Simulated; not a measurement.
# Hf2C(OH)2 MXene bilayer from above and from the side

Hf2C(OH)2 MXene bilayer; a = 3.261 Å in the plane. This is the relaxed structure, by PBE with D3(BJ) dispersion.

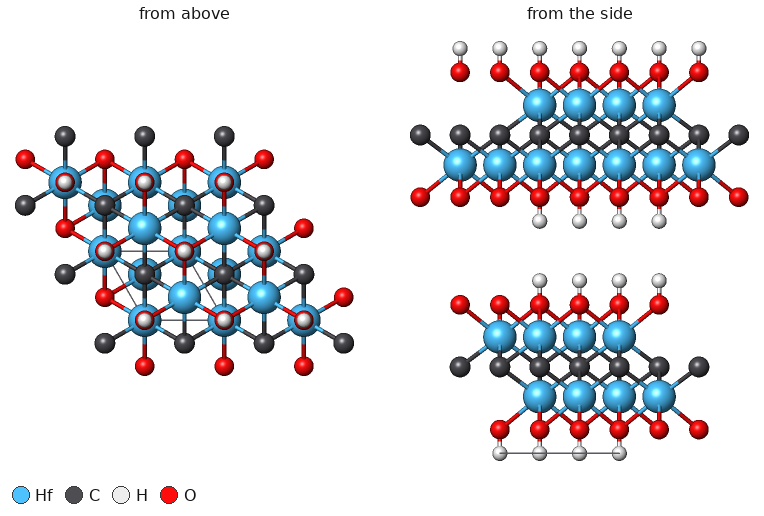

Two layers lie on one another. The gap between them, from the highest nuclei of one to the lowest of the next, measures 2.44 Å, and no bonds cross it. Atoms on its two sides lie straight above one another. Around each Hf lie three C and three O, at the corners of an octahedron, 2.24–2.32 Å away. Each H has one O neighbour, 0.98 Å away. Seen from above, the upper and lower neighbours of Hf show at different places, turned by about 60°, which tells the octahedron from a prism.

Run time: 2.6 min on 4 threads of Intel Xeon Platinum 8559C (Emerald Rapids), shared host (cell relaxation, PBE-D3(BJ), Hf2H2CO2, 14 atoms, k-mesh 12×12×1, cutoff 420 eV).
